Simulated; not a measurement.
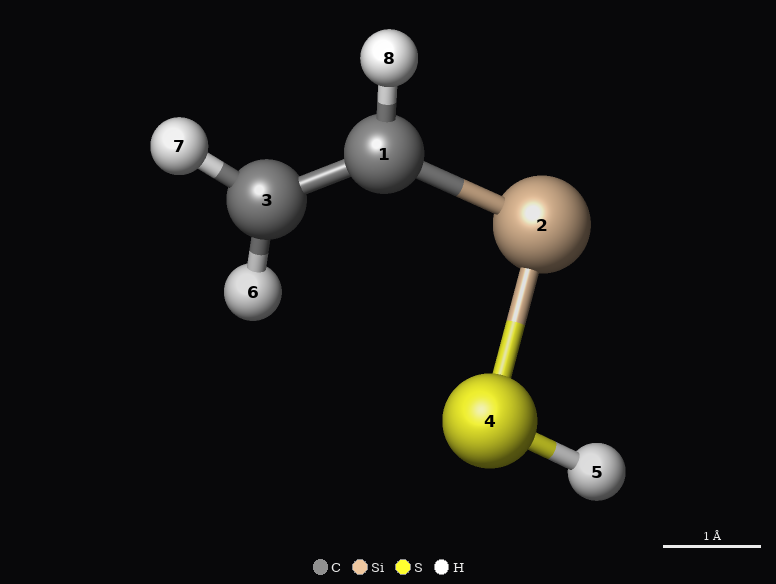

Numbered structure. Computed geometry: PBE0-D4/def2-TZVP optimisation. No frequency run is at hand to confirm it as a minimum.

> What is the geometry at S4?

S4 has 2 neighbours (Si2 at 2.13, H5 at 1.34 Å); the arrangement is bent.

> Describe the coordination of atom 2.

Si2 has 2 neighbours (C1 at 1.89, S4 at 2.13 Å); the arrangement is bent.

> Describe the coordination of atom 3.

C3 has 3 neighbours (C1 at 1.34, H6 at 1.09, H7 at 1.09 Å); the arrangement is trigonal planar.

> What is the geometry at C1?

C1 has 3 neighbours (Si2 at 1.89, C3 at 1.34, H8 at 1.09 Å); the arrangement is trigonal planar.

> What is the dihedral angle C3–C1–Si2–S4?

42° in size, that is gauche.

Cost: the PBE0-D4/def2-TZVP run behind this (8 atoms in its input) took 34 s on 2 threads of Arm Neoverse V1. The host was shared, so the time is rough. The program was a development build.
